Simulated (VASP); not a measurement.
# Cu(111), layer by layer

A slab of 7 layers with Cu(111) faces, relaxed. A PBE calculation by VASP (a plane-wave cutoff of 330 eV and 15 × 15 × 1 k-points). The curves give the density of states an atom of a layer. Energies come in steps of 0.2 eV.

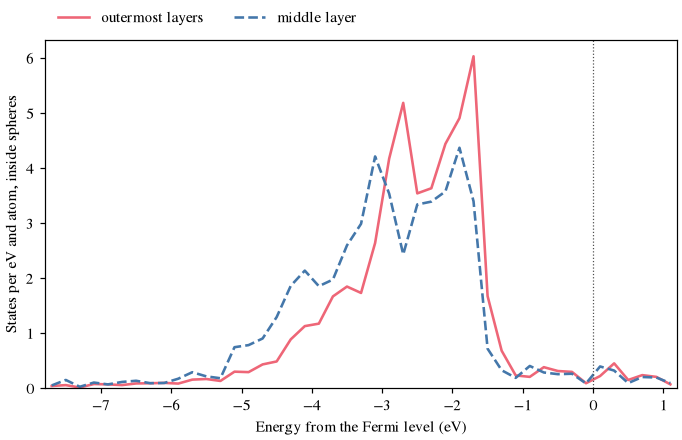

The filled d states are spread less widely at the surface: their standard deviation is 0.7 eV there and 0.9 eV in the middle. Atoms with fewer neighbours have narrower bands, which is what this shows. The centre of the filled d band lies 0.4 eV higher in the outermost layers.

The run (VASP, SCF, PBE, Cu, 7 atoms, k-mesh 15×15×1, cutoff 330 eV) took 32 s on 4 MPI ranks of AMD EPYC 7R43 (Zen 3), shared host.
